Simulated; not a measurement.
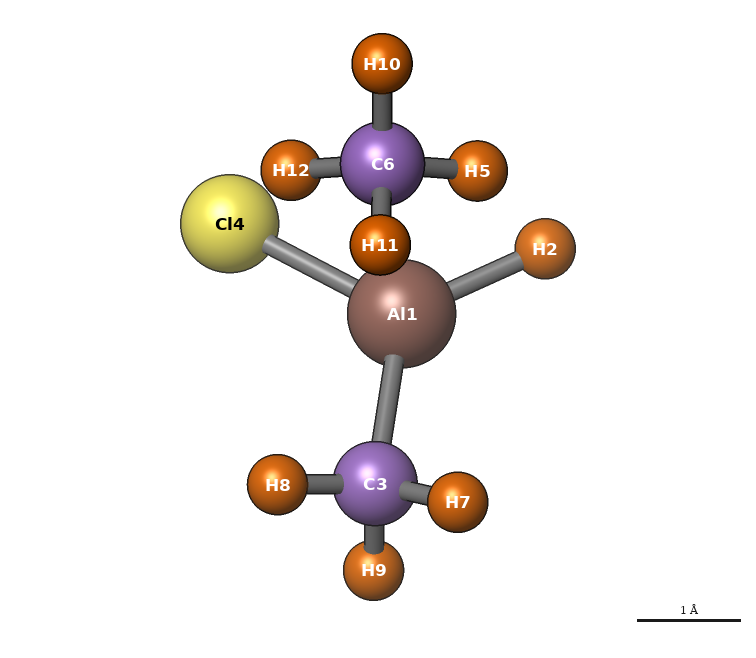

Atoms carry their numbers in the input. The computed structure is the end point of a PBE0-D4/def2-TZVP optimisation.

What is the geometry at Al1?

Al1 has 3 neighbours (H2 at 1.58, C3 at 1.94, Cl4 at 2.11 Å); the arrangement is trigonal planar.

How are the neighbours of atom 6 arranged?

C6 has 4 neighbours (H5 at 1.10, H10 at 1.09, H11 at 1.09, H12 at 1.09 Å); the arrangement is tetrahedral.

Describe the coordination of atom 3.

C3 has 4 neighbours (Al1 at 1.94, H7 at 1.09, H8 at 1.09, H9 at 1.10 Å); the arrangement is tetrahedral.

The PBE0-D4/def2-TZVP run behind this (12 atoms in its input) took 58 s on 4 threads of Arm Neoverse V1. The host was shared with other jobs. The program was a development build.
